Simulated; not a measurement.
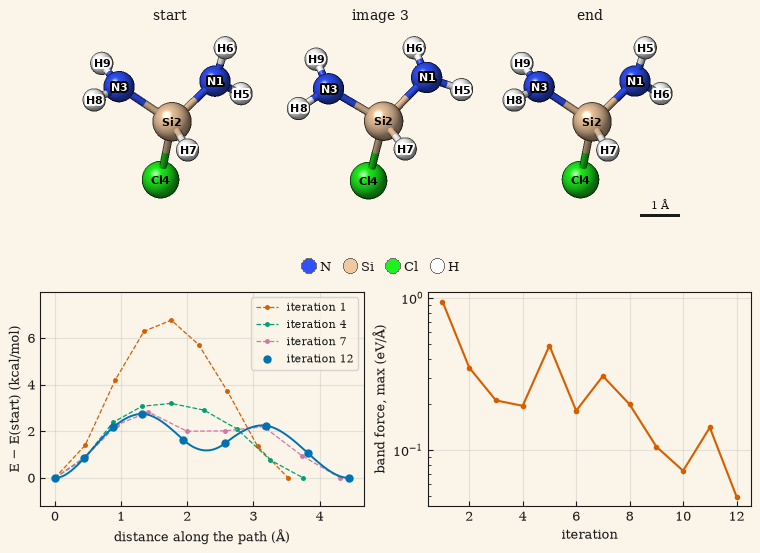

NEB run on SiN2H5Cl. Images are numbered from 0 (start) to 8 (end). The plot follows the band through its iterations. The picture is a ball-and-stick view, seen at a tilt.

Theory: RKS BHLYP-D4/6-31G*. Settings: 7 movable images; climbing image; force threshold 0.05 eV/Å; iteration limit 60; starting path by straight interpolation.

Question: Judge this run.

Answer: The run is converged, with reservations. The band converged in 12 iterations. The largest component of the band force went from 0.95 to 0.05 eV/Å. The climbing image converged on the top of the path. Its curvatures weren't checked. The straight starting path can push atoms close together and costs iterations. The first iteration put the highest image at 6.77 kcal/mol. The barrier is about 2.75 kcal/mol in both directions, with image 3 at the top; the ends have the same energy. The profile has 2 maxima (images 3, 6) with a dip at image 5 (+1.48 kcal/mol), so the process runs in steps.

Cost: 5.2 min on 1 thread of Arm Neoverse V1, on a shared host, peak memory 0.16 GiB.
